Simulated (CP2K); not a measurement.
# GeNH3Cl (SMILES [NH2][GeH][Cl]): levels of theory compared

Aim: a comparison of 3 runs (UB3LYP/6-31G*, AM1, PM3) of GeNH3Cl. 

Program for the calculation: CP2K 2026.2.

8 further runs of the same task are left out: 3 that didn't finish, 5 set aside as unsound or not needed. Runs told in other sessions of the task aren't counted.

### 1 Starting point

GeNH3Cl has 6 atoms, charge 0, and is taken as a doublet. As SMILES, `[NH2][GeH][Cl]`. The N1–H5 distance was set to 1.314 Å, away from the relaxed value.

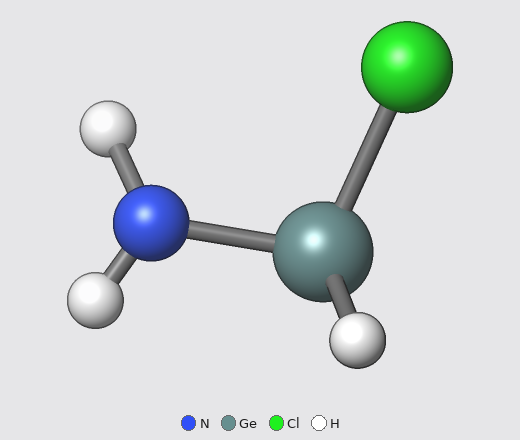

The structure, seen from a chosen angle (nitrogen blue, germanium teal, chlorine green, hydrogen white).

### 2 A single-point energy at UB3LYP/6-31G(d) (spherical functions) (run 1)

run.inp

```
&GLOBAL
 PROJECT run
 RUN_TYPE ENERGY
 PRINT_LEVEL MEDIUM
&END GLOBAL

&FORCE_EVAL
 METHOD QS
 &DFT
  BASIS_SET_FILE_NAME ./6_31gs.basis
  POTENTIAL_FILE_NAME POTENTIAL
  CHARGE 0
  MULTIPLICITY 2
  SPIN_POLARIZED T
  &QS
   METHOD GAPW
   EPS_DEFAULT 1.0E-10
  &END QS
  &MGRID
   CUTOFF 280
   REL_CUTOFF 50
   NGRIDS 4
  &END MGRID
  &POISSON
   PERIODIC NONE
   POISSON_SOLVER MULTIPOLE
  &END POISSON
  &SCF
   SCF_GUESS ATOMIC
   EPS_SCF 1.0E-06
   MAX_SCF 60
   ADDED_MOS 3
   &DIAGONALIZATION
    ALGORITHM STANDARD
   &END DIAGONALIZATION
   &MIXING
    METHOD DIRECT_P_MIXING
    ALPHA 0.4
   &END MIXING
  &END SCF
  &XC
   &XC_FUNCTIONAL
    &HYB_GGA_XC_B3LYP
    &END HYB_GGA_XC_B3LYP
   &END XC_FUNCTIONAL
   &HF
    FRACTION 0.2
    &SCREENING
     EPS_SCHWARZ 1.0E-10
     SCREEN_ON_INITIAL_P F
    &END SCREENING
    &INTERACTION_POTENTIAL
     POTENTIAL_TYPE COULOMB
    &END INTERACTION_POTENTIAL
    &MEMORY
     MAX_MEMORY 1050
    &END MEMORY
   &END HF
  &END XC
  &PRINT
   &MOMENTS
    PERIODIC F
    REFERENCE COM
    MAX_MOMENT 1
   &END MOMENTS
   &MO ON
    ENERGIES T
    OCCUPATION_NUMBERS T
    NDIGITS 6
    &EACH
     QS_SCF 0
    &END EACH
    ADD_LAST NUMERIC
   &END MO
   &LOWDIN ON
   &END LOWDIN
   &HIRSHFELD OFF
   &END HIRSHFELD
  &END PRINT
 &END DFT
 &SUBSYS
  &CELL
   ABC [angstrom] 9.3 10.1 9.9
   PERIODIC NONE
  &END CELL
  &COORD
   N     -0.313572     0.537573    -0.626620
   Ge     0.208128     0.068673     1.069780
   Cl     1.375728    -1.737227     0.784980
   H     -0.851772     1.390873    -0.699720
   H     -0.888700    -0.414300    -1.327200
   H      1.175928     1.188773     1.560980
  &END COORD
  &TOPOLOGY
   &CENTER_COORDINATES
   &END CENTER_COORDINATES
  &END TOPOLOGY
  &KIND N
   BASIS_SET 6-31Gs
   POTENTIAL ALL
   LEBEDEV_GRID 194
   RADIAL_GRID 100
  &END KIND
  &KIND Ge
   BASIS_SET 6-31Gs
   POTENTIAL ALL
   LEBEDEV_GRID 194
   RADIAL_GRID 100
  &END KIND
  &KIND Cl
   BASIS_SET 6-31Gs
   POTENTIAL ALL
   LEBEDEV_GRID 194
   RADIAL_GRID 100
  &END KIND
  &KIND H
   BASIS_SET 6-31Gs
   POTENTIAL ALL
   LEBEDEV_GRID 194
   RADIAL_GRID 100
  &END KIND
 &END SUBSYS
&END FORCE_EVAL
```

Launch:

```bash
OMP_NUM_THREADS=1 cp2k.psmp run.inp > run.out
```

The log of the run:

```text
CP2K| version string:                                       CP2K version 2026.2
[...]
 GLOBAL| Method name                                                        CP2K
[...]
 GLOBAL| Run type                                                         ENERGY
[...]
 DFT| Spin unrestricted (spin-polarized) Kohn-Sham calculation               UKS
 DFT| Multiplicity                                                             2
[...]
 DFT| Charge                                                                   0
[...]
 FUNCTIONAL| HYB_GGA_XC_B3LYP:
[...]
 QS| Method:                                                                GAPW
[...]
 QS| Density cutoff [a.u.]:                                                140.0
[...]
 QS| Relative density cutoff [a.u.]:                                        25.0
[...]
                             - Atoms:                                          6
[...]
                             - Spherical basis functions:                     70
[...]
 Number of electrons:                                                         30
[...]
     1 P_Mix/Diag. 0.40E+00    7.5     0.33526050     -2593.7168649054 -2.59E+03
[...]
    17 DIIS/Diag.  0.12E-05    2.1     0.00000082     -2593.4853774470 -1.46E-11
  *** SCF run converged in    17 steps ***
[...]
  Overlap energy of the core charge distribution:               0.00000470413312
  Self energy of the core charge distribution:               -785.80873386178223
  Core Hamiltonian energy:                                  -1975.31670455062340
  Hartree energy:                                             187.09115097216923
  Exchange-correlation energy:                                -17.10519557706223
  Hartree-Fock Exchange energy:                               -22.50118284903147
[...]
  Ideal and single determinant S**2 :                    0.750000       0.754048
[...]
                     Mulliken Population Analysis
 #  Atom  Element  Kind  Atomic population (alpha,beta) Net charge  Spin moment
       1     N        1         3.968310     3.707290    -0.675600     0.261020
       2     Ge       2        16.161480    15.611792     0.226728     0.549688
       3     Cl       3         8.644625     8.566918    -0.211544     0.077707
       4     H        4         0.324603     0.334523     0.340874    -0.009921
       5     H        4         0.349518     0.368790     0.281692    -0.019271
       6     H        4         0.551463     0.410686     0.037850     0.140777
 # Total charge and spin       30.000000    29.000000     0.000000     1.000000
[...]
  Dipole moment [Debye]
    X= -0.2474370E+01 Y=  0.2044943E+01 Z= -0.7787458E+00  Total=      3.3031415
 ENERGY| Total FORCE_EVAL ( QS ) energy [hartree]          -2593.485377446976599
[...]
```

Wall time 42 s (1 thread of Arm Neoverse V2, shared host); peak memory 0.68 GiB.

### 3 A single-point energy at AM1 (run 2)

molecule.pdb

```
HETATM    1 N    MOL A   1      -0.314   0.538  -0.627  1.00  0.00           N
HETATM    2 Ge   MOL A   1       0.208   0.069   1.070  1.00  0.00          GE
HETATM    3 Cl   MOL A   1       1.376  -1.737   0.785  1.00  0.00          CL
HETATM    4 H    MOL A   1      -0.852   1.391  -0.700  1.00  0.00           H
HETATM    5 H    MOL A   1      -0.889  -0.414  -1.327  1.00  0.00           H
HETATM    6 H    MOL A   1       1.176   1.189   1.561  1.00  0.00           H
END
```

gas.inp

```
&GLOBAL
   PROJECT_NAME gas
   RUN_TYPE ENERGY
   PRINT_LEVEL MEDIUM
&END GLOBAL

&FORCE_EVAL
   METHOD QS
   &DFT
      MULTIPLICITY 2
      UKS T
      # Quickstep
      &QS
         METHOD AM1
         EPS_DEFAULT 1.0E-10
         &SE
            &COULOMB
               CUTOFF [angstrom] 50
               RC_RANGE [angstrom] 0
            &END COULOMB
            &EXCHANGE
               CUTOFF [angstrom] 50
               RC_RANGE [angstrom] 0
            &END EXCHANGE
         &END SE
      &END QS
      &POISSON
         PERIODIC NONE
         POISSON_SOLVER ANALYTIC
      &END POISSON
      &SCF
         SCF_GUESS ATOMIC
         EPS_SCF 1.0E-06
         MAX_SCF 100
         ADDED_MOS 4
         &DIAGONALIZATION
            ALGORITHM STANDARD
         &END DIAGONALIZATION
         &MIXING
            METHOD DIRECT_P_MIXING
            ALPHA 0.4
         &END MIXING
      &END SCF
      # extra output
      &PRINT
         &MOMENTS
            PERIODIC F
            REFERENCE COM
            MAX_MOMENT 1
         &END MOMENTS
         &MO ON
            ENERGIES T
            OCCUPATION_NUMBERS T
            NDIGITS 6
            &EACH
               QS_SCF 0
            &END EACH
            ADD_LAST NUMERIC
         &END MO
         &HIRSHFELD OFF
         &END HIRSHFELD
      &END PRINT
   &END DFT
   &SUBSYS
      # vacuum box
      &CELL
         ABC 12.3 13.1 12.9
         PERIODIC NONE
      &END CELL
      &TOPOLOGY
         COORD_FILE_NAME molecule.pdb
         COORD_FILE_FORMAT PDB
         CONN_FILE_FORMAT OFF
         &CENTER_COORDINATES
         &END CENTER_COORDINATES
      &END TOPOLOGY
   &END SUBSYS
&END FORCE_EVAL
```

Launch:

```bash
OMP_NUM_THREADS=1 cp2k.psmp -i gas.inp > gas.out 2>&1
```

The log of the run:

```text
CP2K| version string:                                       CP2K version 2026.2
[...]
 GLOBAL| Method name                                                        CP2K
[...]
 GLOBAL| Run type                                                         ENERGY
[...]
                             - Atoms:                                          6
[...]
                             - Spherical basis functions:                     15
[...]
 Number of electrons:                                                         10
[...]
     1 P_Mix/Diag. 0.40E+00    0.0     0.37463666       -22.8333535841 -2.28E+01
[...]
    20 DIIS/Diag.  0.26E-06    0.0     0.00000095       -25.8722786845 -1.48E-11
  *** SCF run converged in    20 steps ***
  Core-core repulsion energy [eV]:                            742.83325403183267
  Core Hamiltonian energy [eV]:                             -1150.81310088602322
  Two-electron integral energy [eV]:                         -592.08131934694643
  Electronic energy [eV]:                                   -1446.85376055949632
  Total energy [eV]:                                         -704.02050652766366
  Atomic reference energy [eV]:                               704.32036083525782
  Heat of formation [kcal/mol]:                                 6.91480515073506
[...]
 SE_DIPOLE| Moment [Debye]          2.87165792      -1.85674233      -0.37044632
 SE_DIPOLE| Derivative [a.u.]       0.00000000       0.00000000       0.00000000
 ENERGY| Total FORCE_EVAL ( QS ) energy [hartree]            -25.872278684497605
[...]
```

It took 0.22 s on 1 thread of Arm Neoverse V2, shared host.

### 4 The energy at PM3 (run 3)

run.inp

```
&GLOBAL
   PROJECT_NAME run
   RUN_TYPE ENERGY
   PRINT_LEVEL MEDIUM
&END GLOBAL
&FORCE_EVAL
   METHOD QS
   &DFT
      CHARGE 0
      MULTIPLICITY 2
      UKS T
      &QS
         METHOD PM3
         EPS_DEFAULT 1.0E-10
         &SE
            &COULOMB
               CUTOFF [angstrom] 50
               RC_RANGE [angstrom] 0
            &END COULOMB
            &EXCHANGE
               CUTOFF [angstrom] 50
               RC_RANGE [angstrom] 0
            &END EXCHANGE
         &END SE
      &END QS
      &POISSON
         PERIODIC NONE
         POISSON_SOLVER ANALYTIC
      &END POISSON
      # SCF settings
      &SCF
         SCF_GUESS ATOMIC
         EPS_SCF 1.0E-06
         MAX_SCF 150
         ADDED_MOS 4
         &DIAGONALIZATION
            ALGORITHM STANDARD
         &END DIAGONALIZATION
         &MIXING
            METHOD DIRECT_P_MIXING
            ALPHA 0.4
         &END MIXING
      &END SCF
      # extra output
      &PRINT
         &MOMENTS
            PERIODIC F
            REFERENCE COM
            MAX_MOMENT 1
         &END MOMENTS
         &MO ON
            ENERGIES T
            OCCUPATION_NUMBERS T
            NDIGITS 6
            &EACH
               QS_SCF 0
            &END EACH
            ADD_LAST NUMERIC
         &END MO
         &HIRSHFELD OFF
         &END HIRSHFELD
      &END PRINT
   &END DFT
   # structure
   &SUBSYS
      # box in angstrom
      &CELL
         ABC [angstrom] 18.3 19.1 18.9
         PERIODIC NONE
      &END CELL
      &COORD
         N     -0.313572     0.537573    -0.626620
         Ge     0.208128     0.068673     1.069780
         Cl     1.375728    -1.737227     0.784980
         H     -0.851772     1.390873    -0.699720
         H     -0.888700    -0.414300    -1.327200
         H      1.175928     1.188773     1.560980
      &END COORD
      &TOPOLOGY
         &CENTER_COORDINATES
         &END CENTER_COORDINATES
      &END TOPOLOGY
   &END SUBSYS
&END FORCE_EVAL
```

Launch:

```bash
OMP_NUM_THREADS=1 cp2k.psmp run.inp > run.out
```

The log of the run:

```text
CP2K| version string:                                       CP2K version 2026.2
[...]
 GLOBAL| Method name                                                        CP2K
[...]
 GLOBAL| Run type                                                         ENERGY
[...]
                             - Atoms:                                          6
[...]
                             - Spherical basis functions:                     15
[...]
 Number of electrons:                                                         10
[...]
     1 P_Mix/Diag. 0.40E+00    0.0     0.34418606       -19.4533277747 -1.95E+01
[...]
    30 DIIS/Diag.  0.22E-06    0.0     0.00000051       -22.5058508865 -1.34E-12
  *** SCF run converged in    30 steps ***
  Core-core repulsion energy [eV]:                            692.17084446629337
  Core Hamiltonian energy [eV]:                              -932.57840651893900
  Two-electron integral energy [eV]:                         -744.01557087554920
  Electronic energy [eV]:                                   -1304.58619195671349
  Total energy [eV]:                                         -612.41534749042012
  Atomic reference energy [eV]:                               612.86071193525765
  Heat of formation [kcal/mol]:                                10.27034889652032
[...]
 SE_DIPOLE| Moment [Debye]          2.75443159      -1.88760557      -0.06665371
 SE_DIPOLE| Derivative [a.u.]       0.00000000       0.00000000       0.00000000
 ENERGY| Total FORCE_EVAL ( QS ) energy [hartree]            -22.505850886479820
[...]
```

It took 0.24 s on 1 thread of Arm Neoverse V2, shared host.

### 5 Overview of the runs

| run | level | scheme | iteration cap | energy (Eh) | dipole moment (D) | HOMO energy (eV) | LUMO energy (eV) | wall time |
| --- | --- | --- | --- | --- | --- | --- | --- | --- |
| 1 | UB3LYP/6-31G* (spherical functions) | GAPW | 60 | -2593.485377 | 3.30 | -5.63 | -3.09 | 42 s |
| 2 | AM1 | – | 100 | -25.872279 | 3.44 | -9.02 | -1.62 | 0.22 s |
| 3 | PM3 | – | 150 | -22.505851 | 3.34 | -8.97 | -1.59 | 0.24 s |

### 6 Results

| quantity | value |
| --- | --- |
| run 3: total energy | -22.50585 Eh |
| run 3: dipole moment | 3.34 D |
| run 3: HOMO energy (highest over α and β) | -8.97 eV |
| run 3: LUMO energy (lowest over α and β) | -1.59 eV |
| run 3: heat of formation | 10.3 kcal/mol |

What this shows: The dipole moment (its size) runs from 3.30 D (UB3LYP/6-31G*) to 3.44 D (AM1). The two ends differ in method and basis and Hamiltonian. Force-field and semi-empirical energies have zeros of their own, so their totals don't compare. All runs together took 42 s, the longest 42 s.
